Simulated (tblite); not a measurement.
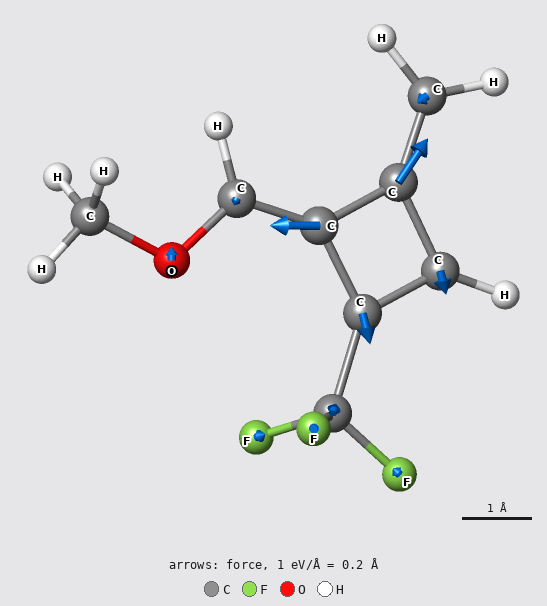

Starting geometry of C8H7F3O with the computed forces as blue arrows. A ball-and-stick model, seen at a tilt.

Method: GFN2-xTB geometry optimisation, gas phase (tblite). 

**Is this structure relaxed? If not, where do the atoms go?**

It isn't relaxed: the largest force vector, on a C atom, is 3.96 eV/Å. The final displacements follow the starting forces only in part (cosine between the two patterns 0.41). The largest moves after the best rigid fit, 0.077 Å, are those of H atoms. Largest moves by element: H 0.077 Å, O 0.068 Å, C 0.051 Å, F 0.049 Å. Some distances before and after: C–C 1.411 → 1.491 Å, C–C 1.541 → 1.483 Å, C–C 1.433 → 1.477 Å, C–O 1.370 → 1.348 Å. Among the angles between lasting bonds that change: C–O–C 112.4° → 116.2°, C–C–C 134.5° → 136.9°, C–C–C 133.6° → 136.1°. The energy falls by 28.1 kJ/mol in 37 geometry steps.

Run time: the GFN2-xTB geometry optimisation behind this (19 atoms in its input) took 0.22 s of wall time on 2 threads of Intel Xeon 6975P-C, with a peak memory of 0.18 GiB. The host was shared with other jobs, which can slow a run.
